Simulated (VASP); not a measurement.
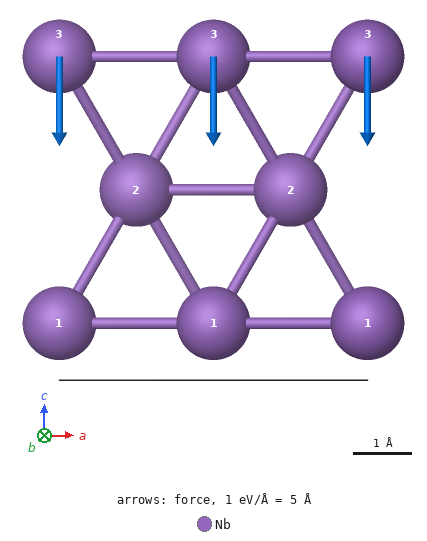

Starting geometry of a slab of composition Nb with the computed forces as blue arrows. A ball-and-stick model of the 2 × 2 repeat of the cell, outlined in the plane, without the vacuum, seen along the b axis.

The run lets the atoms move in a fixed cell. 1 atoms are held fixed.

Theory: VASP 6.6.1, Kohn-Sham DFT of a periodic cell, PBE, VASP PAW PBE potentials, recommended.

The input:
```
SYSTEM = Nb
  ALGO = Normal
  DIPOL = 0.5 0.5 0.500
  EDIFF = 1E-6
  EDIFFG = -0.02
  ENCUT = 240
  GGA = PE
  IBRION = 2
  IDIPOL = 3
  ISIF = 2
  ISMEAR = 1
  LASPH = .TRUE.
  LCHARG = .FALSE.
  LDIPOL = .TRUE.
  LREAL = .FALSE.
  LWAVE = .FALSE.
  NELM = 120
  NSW = 90
  PREC = Accurate
  SIGMA = 0.1
```

Run as
```bash
cat potpaw_PBE.64/Nb_sv/POTCAR > POTCAR
mpirun -np 1 vasp_std > vasp.out
```

Is this structure relaxed? If not, where do the atoms go?

Answer. It isn't relaxed: the largest force vector, on Nb3, is 0.31 eV/Å. The atoms end up moving mostly along the starting forces (cosine between the two patterns 0.90). After 5 geometry steps the energy has fallen by 15.5 meV per cell of the calculation. Largest force component: 0.31 eV/Å at the start, 0.012 eV/Å at the end. The largest move is that of Nb3, 0.096 Å along the normal (−c). The cell doesn't change. Among the contacts that change: Nb1–Nb2 2.866 → 2.828 Å, Nb2–Nb3 3.309 → 3.274 Å, Nb1–Nb2 (another image) 3.309 → 3.276 Å. It ran on 1 thread of AMD EPYC 9R14 (Zen 4), on a shared host.

The PBE relaxation behind this (3 atoms in its input) took 2.8 min on one MPI rank of AMD EPYC 9R14 (Zen 4). The machine was shared, so the time is rough.
